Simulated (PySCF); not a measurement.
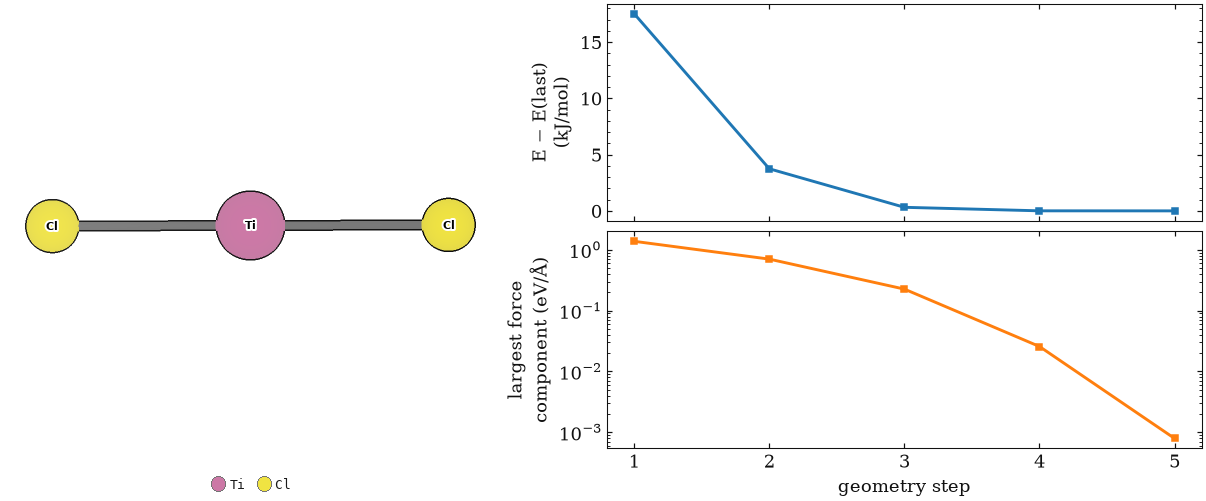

Beside the plot: the molecule at the start.

History of a geometry optimisation. TiCl2 molecule, multiplicity 3; PySCF, UKS-based PBE0, Ti def2-SVP, Cl def2-SVP; non-relativistic Hamiltonian; density fitting. The start has point group D∞h, which is kept. A held symmetry can leave a saddle point.

The optimisation met its thresholds at geometry 5, counting the start as the first. The energy fell by about 18 kJ/mol from the first step to the last. The largest force component goes from about 1.4 eV/Å at the start to 8 × 10⁻⁴ eV/Å at the end.

The PySCF run behind this (3 atoms in its input) needed 3.8 s on 4 threads (processor not recorded).
